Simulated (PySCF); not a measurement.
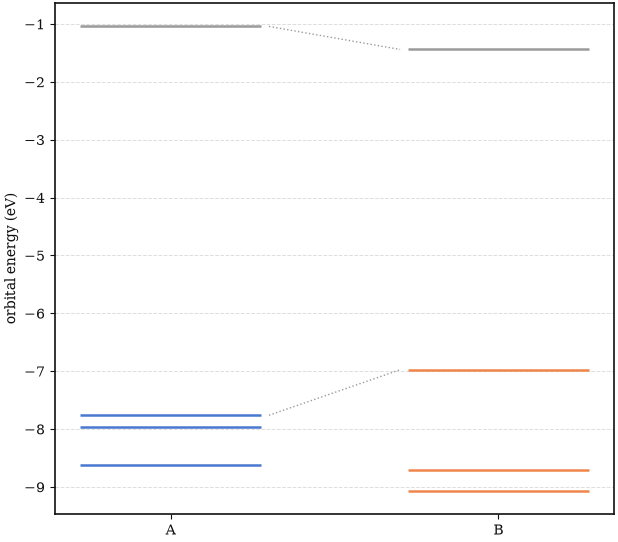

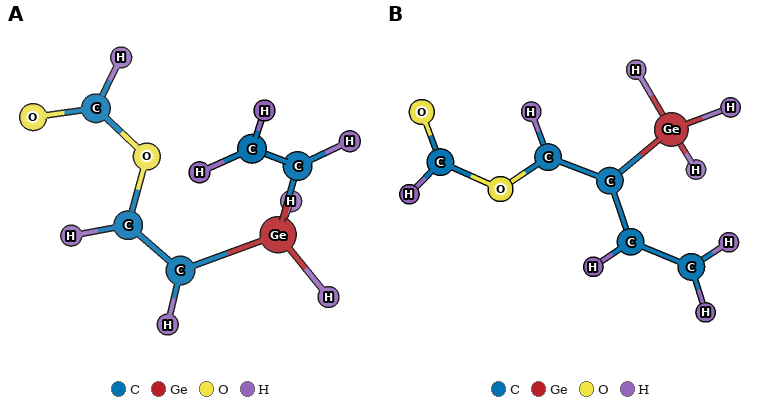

Related molecules: A is C₅H₈GeO₂, SMILES C=[CH][GeH2]/[CH]=C\OC=O, singlet; B is C₅H₈GeO₂, SMILES C=C/[C]([GeH3])=C\OC=O, singlet. Frontier orbital energies, PBE0/def2-SVPD with PySCF, at a GFN2-xTB geometry (no frequency check); drawn are at most three filled levels and, in grey, the LUMO with any level within 0.03 eV of it; dotted lines join the HOMOs and the LUMOs.

What does the change do to the frontier levels?

Answer. From A to B the HOMO rises by 0.79 eV and the LUMO falls by 0.40 eV, so the separation goes from 6.72 to 5.53 eV.

Limits of at least one run: one conformer of a flexible molecule; the tight-binding geometry is rougher than a DFT one and adds to the error.

Cost: of two timed runs behind this (TDDFT PBE0/def2-SVPD; inputs of 16 atoms), the shorter took 77 s of wall time and the longer 85 s, on one thread of Arm Neoverse V1. The hosts were shared with other jobs.
